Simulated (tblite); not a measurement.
## Run report: C5H13FS2Si, geometry relaxation (part 1 of 4)

C5H13FS2Si, computed with GFN2-xTB geometry optimisation, gas phase (tblite 0.8.0).

It belongs to a series of runs on one base structure; here: H on Si replaced by SCH3.

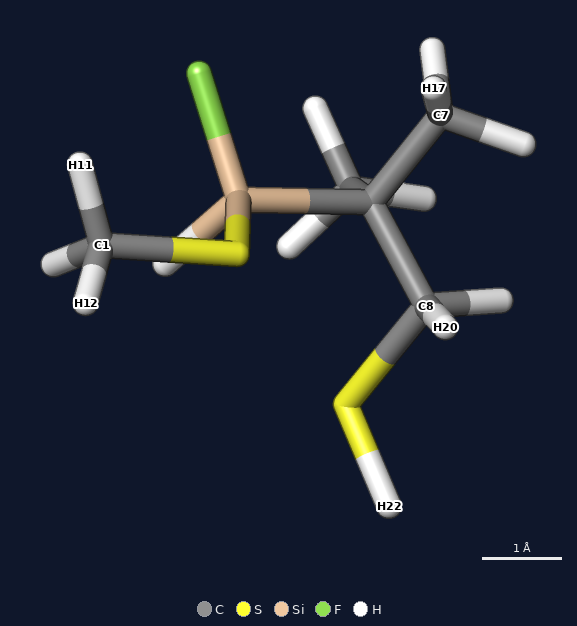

**Figure 1.** The input geometry (stick view, seen at a tilt; atoms are numbered from 1 in the order of the input).

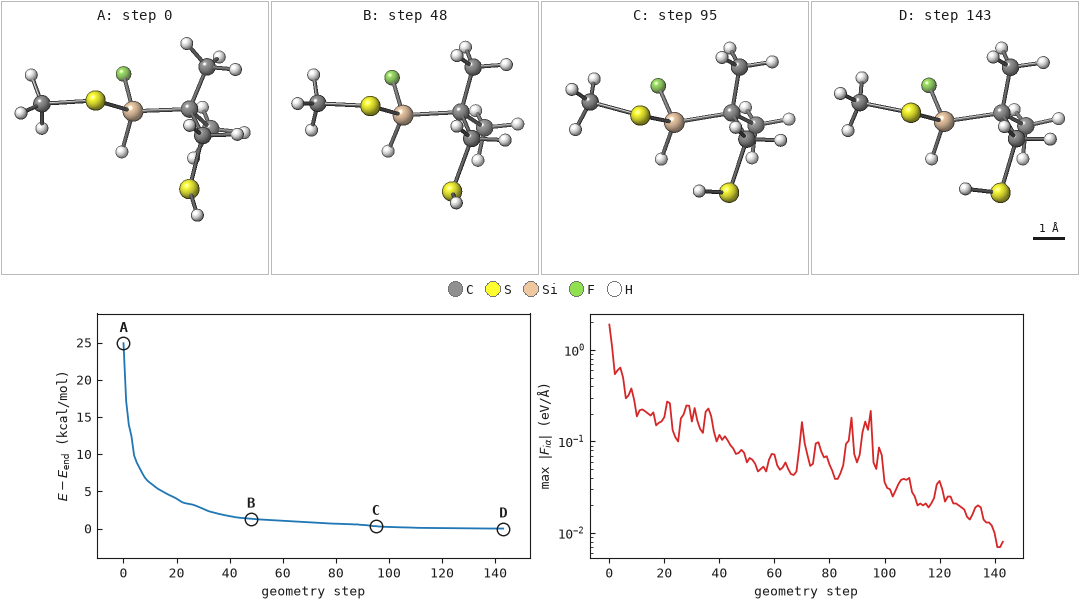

**Figure 2.** Frames of the relaxation (ball-and-stick view, seen at a tilt) above the curves, on which the letters mark them (steps are counted from 0).

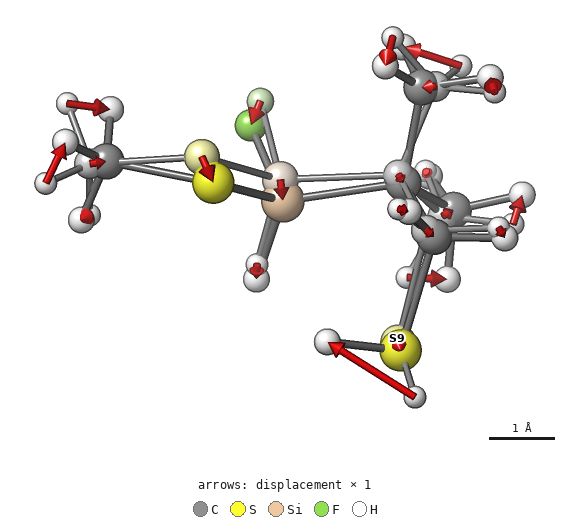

**Figure 3.** Start (faint) and end (solid) with the displacements as red arrows, at true length (ball-and-stick view, seen at a tilt). The two geometries are laid on each other by the best rigid fit. The largest move after the best rigid fit is that of H22, 1.61 Å. By element the largest moves are H 1.61 Å, S 0.45 Å, F 0.41 Å, Si 0.33 Å, C 0.26 Å. Among the contacts that change: S9–H22 1.424 → 1.329 Å, Si3–F4 1.689 → 1.621 Å, C5–C7 1.482 → 1.533 Å, Si3–C5 1.862 → 1.906 Å. Among the angles that change: C8–S9–H22 110.5° → 96.7°, C1–S2–Si3 106.9° → 99.0°, C5–Si3–H13 110.4° → 118.1°. The energy falls by 24.9 kcal/mol in 143 geometry steps. The largest force component goes from 1.9 to 0.008 eV/Å. (Atoms are counted from 1 in the order of the input.)

The input and output of the run follow.

## Input
```
{"job": {"kind": "relax", "xc": "GFN2-xTB", "basis": "xTB"}, "charge": 0, "multiplicity": 1}
C      3.787100     0.099900     0.817400
S      2.034600     0.142000     1.326200
Si     0.888000    -0.269900    -0.394600
F      1.285700    -1.813600    -0.952800
C     -0.946900    -0.277800    -0.079900
C     -1.598300    -0.220100    -1.480500
C     -1.470800    -1.508300     0.558500
C     -1.453000     0.947900     0.636100
S     -1.061900     2.398000    -0.404100
H      3.795300     0.519000    -0.209900
H      4.182200    -0.933900     0.740300
H      4.415300     0.738200     1.473400
H      1.228300     0.728500    -1.418800
H     -1.269900    -1.176500    -1.970300
H     -1.069100     0.613400    -1.990700
H     -2.688800    -0.091600    -1.413500
H     -0.811300    -1.984100     1.295900
H     -1.810800    -2.217200    -0.248000
H     -2.418500    -1.214400     1.095400
H     -1.059900     1.053500     1.668800
H     -2.571100     0.882800     0.674700
H     -1.396800     3.603800     0.276000
```

The first line tells a small driver script what to run in tblite; the rest is the geometry in Å.

Run as:
```bash
OMP_NUM_THREADS=1 python <driver script> task.json out
```

## Log
```
step      E/eV     max force
  0    -825.42140    2.416
  1    -825.75859    1.088
  2    -825.89702    0.667
  3    -825.96387    0.798
  4    -826.07642    0.703
  5    -826.11789    0.509
  6    -826.14825    0.367
  7    -826.17749    0.428
  8    -826.20424    0.480
  9    -826.22276    0.317
 10    -826.23580    0.225
 11    -826.24707    0.262
 12    -826.25972    0.308
 13    -826.27087    0.217
 14    -826.27969    0.215
 15    -826.28840    0.217
 16    -826.29697    0.252
 17    -826.30514    0.196
 18    -826.31257    0.220
 19    -826.31978    0.217
 20    -826.32818    0.240
 21    -826.33845    0.273
 22    -826.34800    0.271
 23    -826.35370    0.156
 24    -826.35652    0.114
 25    -826.35902    0.126
 26    -826.36273    0.196
 27    -826.36782    0.265
 28    -826.37392    0.282
 29    -826.38049    0.250
 30    -826.38742    0.232
 31    -826.39447    0.235
 32    -826.40072    0.194
 33    -826.40514    0.151
 34    -826.40885    0.173
 35    -826.41301    0.223
 36    -826.41736    0.234
 37    -826.42031    0.216
 38    -826.42417    0.134
 39    -826.42670    0.108
 40    -826.43013    0.133
 41    -826.43242    0.133
 42    -826.43588    0.145
 43    -826.43809    0.123
 44    -826.43986    0.092
 45    -826.44122    0.101
 46    -826.44270    0.113
 47    -826.44401    0.107
 48    -826.44514    0.095
 49    -826.44628    0.087
 50    -826.44757    0.080
 51    -826.44900    0.079
 52    -826.44991    0.070
 53    -826.45091    0.062
 54    -826.45194    0.069
 55    -826.45294    0.067
 56    -826.45368    0.055
 57    -826.45437    0.062
 58    -826.45522    0.076
 59    -826.45637    0.080
 60    -826.45757    0.080
 61    -826.45854    0.064
 62    -826.45924    0.067
 63    -826.45999    0.062
 64    -826.46108    0.077
 65    -826.46216    0.069
 66    -826.46285    0.048
 67    -826.46333    0.052
 68    -826.46396    0.061
 69    -826.46490    0.100
 70    -826.46565    0.170
 71    -826.46711    0.106
 72    -826.46809    0.077
 73    -826.46900    0.059
 74    -826.46958    0.071
 75    -826.47078    0.110
 76    -826.47173    0.108
 77    -826.47254    0.087
 78    -826.47300    0.071
 79    -826.47351    0.072
 80    -826.47398    0.060
 81    -826.47462    0.049
 82    -826.47491    0.044
 83    -826.47530    0.057
 84    -826.47564    0.058
 85    -826.47629    0.061
 86    -826.47735    0.099
 87    -826.47845    0.110
 88    -826.47802    0.222
 89    -826.48032    0.077
 90    -826.48097    0.059
 91    -826.48215    0.080
 92    -826.48360    0.128
 93    -826.48597    0.169
 94    -826.48821    0.143
 95    -826.48793    0.280
 96    -826.49030    0.064
 97    -826.49075    0.059
 98    -826.49205    0.094
 99    -826.49266    0.075
100    -826.49352    0.044
101    -826.49394    0.042
102    -826.49440    0.037
103    -826.49473    0.030
104    -826.49508    0.033
105    -826.49536    0.035
106    -826.49563    0.039
107    -826.49596    0.041
108    -826.49646    0.044
109    -826.49718    0.050
110    -826.49787    0.030
111    -826.49826    0.025
112    -826.49843    0.022
113    -826.49855    0.025
114    -826.49868    0.027
115    -826.49883    0.023
116    -826.49898    0.023
117    -826.49910    0.025
118    -826.49924    0.024
119    -826.49942    0.035
120    -826.49970    0.041
121    -826.50003    0.038
122    -826.50030    0.032
123    -826.50048    0.027
124    -826.50063    0.025
125    -826.50080    0.025
126    -826.50096    0.024
127    -826.50108    0.022
128    -826.50116    0.021
129    -826.50123    0.019
130    -826.50133    0.016
131    -826.50146    0.018
132    -826.50161    0.020
133    -826.50174    0.024
134    -826.50186    0.024
135    -826.50200    0.019
136    -826.50212    0.016
137    -826.50220    0.014
138    -826.50225    0.014
139    -826.50228    0.014
140    -826.50231    0.011
141    -826.50234    0.010
142    -826.50236    0.010
143    -826.50239    0.009
```

## Trajectory as extended XYZ (Å, eV, eV/Å), 37 of the 144 frames kept, from step=0 to step=143
```
22
Properties=species:S:1:pos:R:3:forces:R:3 step=0 energy=-825.42140
C     3.7871    0.0999    0.8174    0.4240   0.0890  -1.1410
S     2.0346    0.1420    1.3262    0.3480   0.0240   0.9430
Si    0.8880   -0.2699   -0.3946    1.2270  -0.7970  -0.8730
F     1.2857   -1.8136   -0.9528   -0.3270   1.3680   0.3580
C    -0.9469   -0.2778   -0.0799   -0.5660   0.6780  -1.0550
C    -1.5983   -0.2201   -1.4805    1.5070  -0.3960  -0.3690
C    -1.4708   -1.5083    0.5585   -1.8940  -1.2360   0.8500
C    -1.4530    0.9479    0.6361   -0.8780   0.5650   0.9990
S    -1.0619    2.3980   -0.4041    0.1400   1.4250   0.2410
H     3.7953    0.5190   -0.2099    0.1920  -0.1280   0.6040
H     4.1822   -0.9339    0.7403   -0.3870   0.6420   0.3720
H     4.4153    0.7382    1.4734   -0.6930  -0.5940  -0.3080
H     1.2283    0.7285   -1.4188    0.1410  -0.4510   0.0680
H    -1.2699   -1.1765   -1.9703   -0.8190   0.9650  -0.0210
H    -1.0691    0.6134   -1.9907   -1.0680  -0.5570  -0.2370
H    -2.6888   -0.0916   -1.4135    0.6170  -0.1310  -0.2950
H    -0.8113   -1.9841    1.2959   -0.1890   0.0670  -0.3980
H    -1.8108   -2.2172   -0.2480    0.6730   0.2880   1.0850
H    -2.4185   -1.2144    1.0954    0.7370  -0.5690  -0.2460
H    -1.0599    1.0535    1.6688   -0.0670   0.0780  -0.6200
H    -2.5711    0.8828    0.6747    0.7010   0.1700   0.1770
H    -1.3968    3.6038    0.2760    0.1810  -1.5030  -0.1340
22
Properties=species:S:1:pos:R:3:forces:R:3 step=4 energy=-826.07642
C     3.7789    0.1038    0.7702   -0.1240  -0.0020  -0.0250
S     2.0677    0.1339    1.3880   -0.1860  -0.0440  -0.0170
Si    0.9344   -0.2674   -0.3869   -0.2980   0.1930   0.4350
F     1.2777   -1.7449   -0.9462    0.0930   0.0220  -0.0440
C    -0.9599   -0.2581   -0.0924    0.0710   0.0760  -0.0260
C    -1.5511   -0.2264   -1.4920    0.0890  -0.0050  -0.2400
C    -1.5195   -1.5157    0.5879    0.0270   0.0960  -0.0030
C    -1.4708    0.9912    0.6371    0.0900  -0.0880  -0.1220
S    -1.0307    2.4603   -0.4006    0.2800  -0.5270  -0.2430
H     3.8186    0.5344   -0.2194    0.0100   0.0280  -0.1330
H     4.1548   -0.9084    0.7714   -0.0390  -0.2160  -0.0850
H     4.3628    0.6954    1.4566    0.1040   0.1760   0.1580
H     1.2610    0.6847   -1.4269    0.2600  -0.0890  -0.0880
H    -1.3280   -1.1433   -2.0148    0.1070  -0.2040  -0.2270
H    -1.1513    0.6010   -2.0567    0.0430   0.1560  -0.2810
H    -2.6181   -0.1098   -1.4519   -0.5530   0.0040   0.0370
H    -0.8260   -1.9837    1.2715    0.1600   0.0520   0.2510
H    -1.7687   -2.2453   -0.1758    0.0110  -0.1260   0.0390
H    -2.4306   -1.2631    1.1236   -0.0550  -0.1100   0.0910
H    -1.0499    1.0716    1.6400    0.0990   0.1860  -0.1290
H    -2.5606    0.9155    0.7016    0.0580   0.2790   0.0110
H    -1.4013    3.4937    0.3148   -0.2490   0.1430   0.6420
22
Properties=species:S:1:pos:R:3:forces:R:3 step=8 energy=-826.20424
C     3.7660    0.1048    0.7600    0.0000  -0.0160   0.1270
S     2.0576    0.1267    1.4163    0.0660   0.0730  -0.0080
Si    0.9145   -0.2376   -0.3411    0.0290  -0.0490  -0.3180
F     1.2884   -1.6996   -0.9430    0.0300   0.0190   0.0780
C    -0.9752   -0.2553   -0.1114   -0.1840  -0.1230  -0.1440
C    -1.5593   -0.2279   -1.5363   -0.2480  -0.0540   0.0570
C    -1.5196   -1.5124    0.6033    0.0960  -0.0580  -0.0270
C    -1.4603    0.9971    0.6132   -0.0010   0.0240  -0.0380
S    -0.9861    2.4488   -0.4022   -0.0810   0.3800   0.2820
H     3.8245    0.5402   -0.2367   -0.1320  -0.1010   0.1850
H     4.1293   -0.9214    0.7649   -0.0790   0.1060  -0.1010
H     4.3488    0.6978    1.4625   -0.0190  -0.0480  -0.1010
H     1.3212    0.6405   -1.4312    0.1010  -0.0360   0.1270
H    -1.3319   -1.1533   -2.0676    0.0170   0.1440   0.0690
H    -1.1808    0.6106   -2.1271   -0.0500  -0.2010   0.1510
H    -2.6459   -0.1231   -1.4663    0.0870  -0.0660  -0.1060
H    -0.8113   -1.9605    1.3003    0.0230   0.2390   0.0430
H    -1.7484   -2.2755   -0.1372    0.0270  -0.0160  -0.0070
H    -2.4414   -1.2988    1.1484    0.1090   0.0640  -0.0720
H    -1.0228    1.1115    1.6052    0.1220  -0.0530  -0.0530
H    -2.5483    0.9807    0.7111   -0.0150   0.0870  -0.0770
H    -1.4293    3.4261    0.4143    0.1020  -0.3150  -0.0660
22
Properties=species:S:1:pos:R:3:forces:R:3 step=12 energy=-826.25972
C     3.7511    0.1017    0.7749   -0.0740  -0.0080  -0.0630
S     2.0474    0.1375    1.4198   -0.1840   0.0310  -0.0310
Si    0.9018   -0.2316   -0.3560    0.0740  -0.0580   0.0580
F     1.3042   -1.6906   -0.9303    0.0260  -0.1510   0.0060
C    -0.9991   -0.2614   -0.1380    0.1440   0.1160   0.0690
C    -1.5941   -0.2405   -1.5483    0.1020  -0.0280   0.0160
C    -1.5071   -1.5145    0.6026   -0.0350   0.0920   0.0060
C    -1.4546    1.0018    0.5937    0.0230   0.0300  -0.0180
S    -0.9645    2.4818   -0.3765    0.0920  -0.1350  -0.1410
H     3.7973    0.5290   -0.2178   -0.0990   0.0900  -0.0840
H     4.1055   -0.9209    0.7437   -0.0040  -0.0910   0.0680
H     4.3481    0.6960    1.4563    0.0290  -0.0400   0.0620
H     1.3764    0.6248   -1.4199    0.0560   0.1320  -0.0690
H    -1.3310   -1.1455   -2.0838   -0.0750  -0.1560  -0.0080
H    -1.2029    0.5871   -2.1319   -0.0510   0.1360   0.0240
H    -2.6732   -0.1431   -1.4945   -0.1420  -0.0750  -0.0530
H    -0.7919   -1.9010    1.3259    0.0620   0.0800  -0.0370
H    -1.7296   -2.2974   -0.1200    0.1320  -0.0260   0.0710
H    -2.4273   -1.3008    1.1449   -0.0400   0.0660  -0.0470
H    -0.9870    1.1128    1.5741   -0.0150  -0.1700  -0.0300
H    -2.5426    1.0295    0.6996    0.0420  -0.0380  -0.0240
H    -1.4374    3.3646    0.4808   -0.0630   0.2020   0.2240
22
Properties=species:S:1:pos:R:3:forces:R:3 step=16 energy=-826.29697
C     3.7249    0.0975    0.7768   -0.0390   0.0060  -0.0010
S     2.0113    0.1541    1.4161    0.0870  -0.0220   0.0130
Si    0.9140   -0.2423   -0.3772   -0.0340   0.0160  -0.1020
F     1.3193   -1.7185   -0.9166   -0.0190   0.0440   0.0220
C    -0.9927   -0.2520   -0.1543   -0.0500  -0.0880  -0.1750
C    -1.6100   -0.2542   -1.5546   -0.0520   0.0300  -0.1300
C    -1.4953   -1.4950    0.6040    0.0910   0.0290   0.0350
C    -1.4421    1.0097    0.5752    0.0650  -0.0890  -0.0040
S    -0.9453    2.5058   -0.3607   -0.0750   0.1200   0.2080
H     3.7523    0.5382   -0.2146    0.0090  -0.0080   0.0300
H     4.0807   -0.9299    0.7439   -0.1400   0.0530   0.0040
H     4.3449    0.6770    1.4576   -0.1340  -0.0520  -0.0220
H     1.4215    0.6405   -1.4190   -0.0540  -0.0790   0.0320
H    -1.3482   -1.1656   -2.0880    0.0240   0.0320   0.0030
H    -1.2342    0.5927   -2.1225   -0.0530   0.0080  -0.1070
H    -2.7003   -0.1783   -1.5240    0.1290  -0.0430   0.1350
H    -0.7674   -1.8365    1.3353   -0.0020   0.0200   0.1030
H    -1.6825   -2.3129   -0.0914    0.0980   0.0740   0.0510
H    -2.4263   -1.2819    1.1278   -0.0030   0.0200  -0.0440
H    -0.9655    1.0711    1.5524   -0.0310   0.0060   0.0850
H    -2.5296    1.0487    0.6831    0.0640  -0.0730  -0.0160
H    -1.4400    3.3511    0.5498    0.1210  -0.0040  -0.1220
```

The GFN2-xTB geometry optimisation behind this (22 atoms in its input) needed 2.7 s of wall time on one thread of Arm Neoverse N1, with a peak memory of 0.18 GiB. The host was shared with other jobs.
